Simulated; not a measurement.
# InP, InAs and InSb: how the bands change down the column

InP, InAs and InSb in single layers of one structure, each computed with PBE. They differ in one element alone, P, As and Sb, which stand in one column of the periodic table. Each panel has its zero at its own valence-band top.

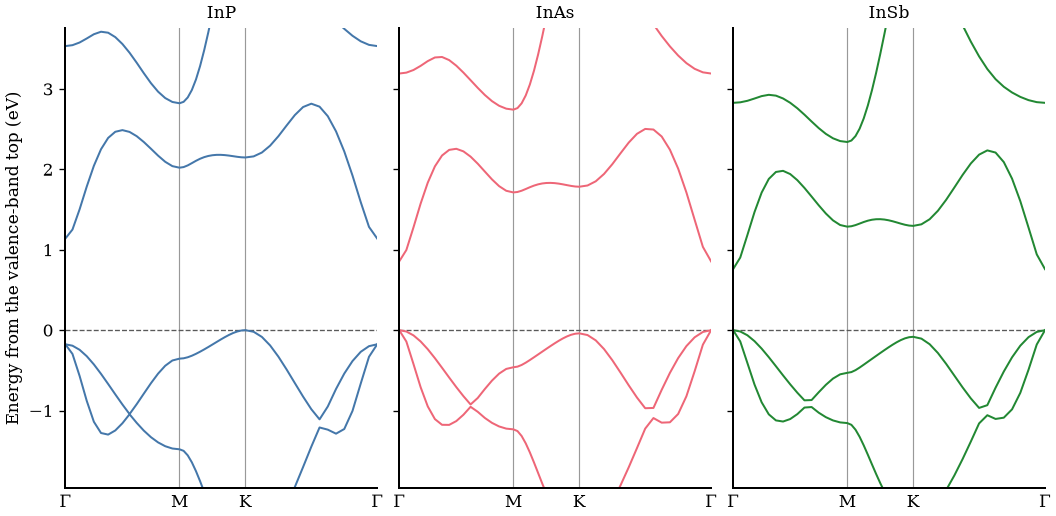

| compound | a (Å) | gap on the path (eV) | kind | valence top | conduction bottom |
| --- | --- | --- | --- | --- | --- |
| InP | 4.20 | 1.14 | indirect | K | Γ |
| InAs | 4.34 | 0.86 | direct | Γ | Γ |
| InSb | 4.65 | 0.76 | direct | Γ | Γ |

From InP to InSb the gap falls at each step, from 1.14 to 0.76 eV. InP is indirect, InAs is direct and InSb is direct. Spin–orbit coupling is left out, which matters most for the heaviest of them.

Wall times of the underlying runs (SCF, bands and DOS, PBE-D3(BJ), 2 atoms, k-mesh 12×12×1, cutoff 420 eV), on shared hosts:

| formula | hardware | wall time |
| --- | --- | --- |
| InP | 2 threads of Arm Neoverse V2 | 8.6 s |
| InAs | 2 threads of Arm Neoverse V1 | 13 s |
| InSb | 2 threads of Arm Neoverse V1 | 14 s |
